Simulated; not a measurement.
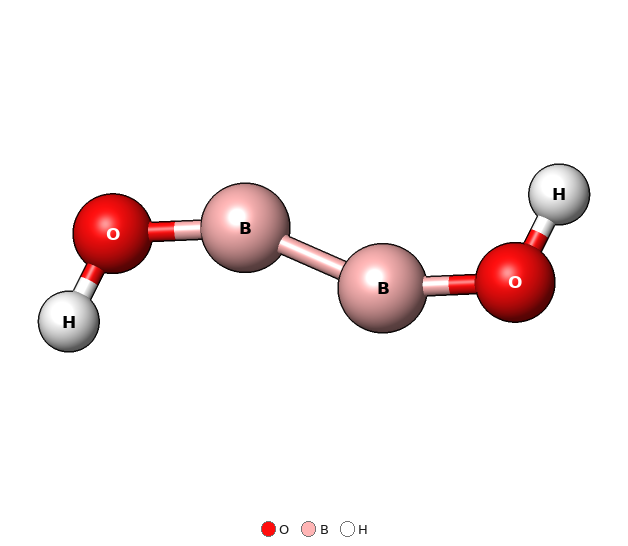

The geometry was computed by an optimisation with PBE0-D4/def2-TZVP. No frequency run is at hand to confirm it as a minimum. Method: RKS PBE0-D4/def2-TZVPP.

Estimate the HOMO energy (Kohn–Sham orbital).

−4.67 eV.

Estimate the HOMO–LUMO gap.

2.51 eV.

Run time: the PBE0-D4/def2-TZVPP run behind this (6 atoms in its input) took 1.7 s of wall time on 2 threads of Arm Neoverse V1. The host was shared, and the program was a development build.
